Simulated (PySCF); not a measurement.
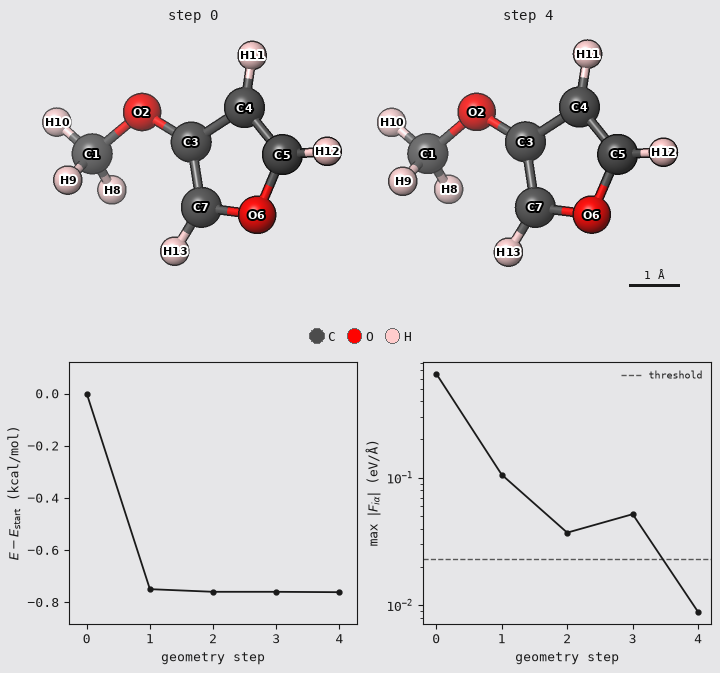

First and last geometry of a relaxation of C5H6O2, with the history of the run. The picture is a ball-and-stick view, seen at a tilt.

The start comes from GFN2-xTB.

The calculation used PBE0-D3(BJ)/def2-SVP geometry optimisation, gas phase in PySCF 2.14.0, density-fitted response routines. 

Q: Read the history and describe the run.

A: It converged. Over 4 geometry steps the energy falls by 0.76 kcal/mol. The largest force component goes from 0.66 to 0.0088 eV/Å. The atom that moves furthest after the best rigid fit is H8 (0.038 Å). By element the largest moves are H 0.038 Å, O 0.030 Å, C 0.023 Å. Among the contacts that change: C4–H11 1.069 → 1.087 Å, O2–C3 1.355 → 1.340 Å, C7–H13 1.071 → 1.085 Å, C1–H8 1.095 → 1.105 Å. The run took roughly 30 core-seconds on a shared host.

```
step  E − E(0), kcal/mol  largest force component, eV/Å
   0                0.00                         0.6562
   1               -0.75                         0.1058
   2               -0.76                         0.0371
   3               -0.76                         0.0518
   4               -0.76                         0.0088
```
